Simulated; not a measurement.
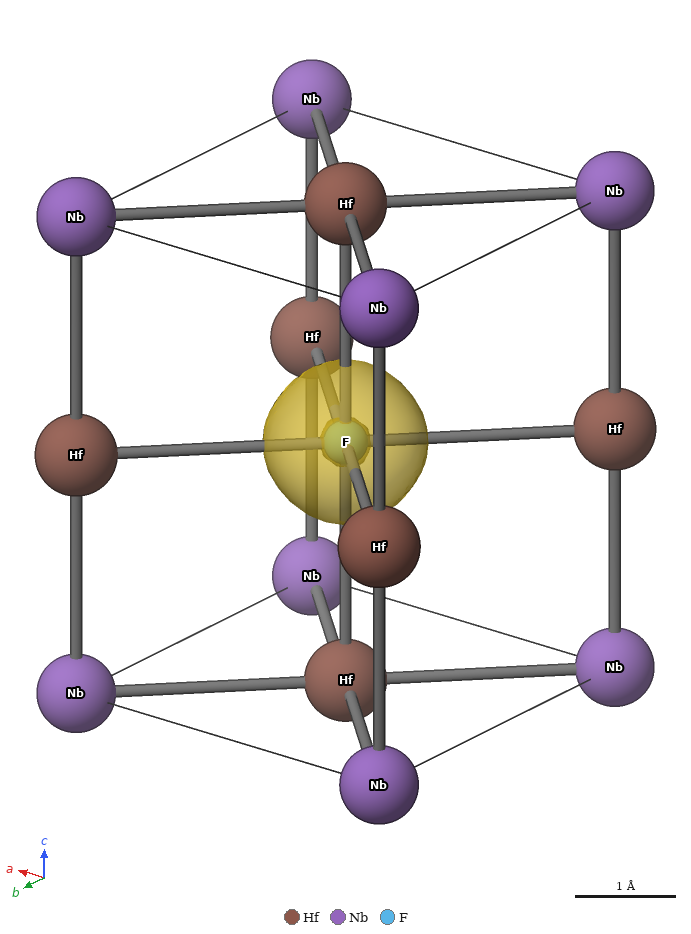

Figure. Hf2NbF. Isosurface of the electron localisation function at 0.65 (yellow), seen at an oblique angle. Core shells and regions of very low density are left out. Sticks mark near contacts.

Space group P4/mmm; a structure generated by program, which may or may not match a known phase.

These are results of DFT PBE, scalar-relativistic, plane waves, PAW, not measurements.

```yaml
crystal:
  lattice:
    - [3.85461, 0.00000, 0.00000]
    - [0.00000, 3.85461, 0.00000]
    - [0.00000, 0.00000, 5.19280]
  atoms:
    - { symbol: Hf, position: [0.00000, 0.00000, 0.50000] }
    - { symbol: Hf, position: [0.50000, 0.50000, 0.00000] }
    - { symbol: Nb, position: [0.00000, 0.00000, 0.00000] }
    - { symbol: F, position: [0.50000, 0.50000, 0.50000] }
```

> Where are the electrons localised?

The ELF exceeds this value in one region wrapped around F (its valence shell), counted in one cell of 4 atoms. Any copies at cell faces, edges or corners count once.

Values along some short contacts:
Hf–Nb (2.60 Å): the ELF is about 0.30 at the midpoint: no localised pair shows between them. Hf–F (2.60 Å): the ELF is about 0.05 at the midpoint; no shared electron pair shows on this line.

The PBE cell relaxation behind this (4 atoms in its input) took 3.3 min of wall time on one thread of Arm Neoverse V1, with a peak memory of 0.66 GiB. Command: `dft run input.yaml --threads 1 --pin off --max-ram 2560MiB --backend cpu --events-out ev --progress --plain --runs-dir out`. The host was shared with other jobs. The program was a development build.
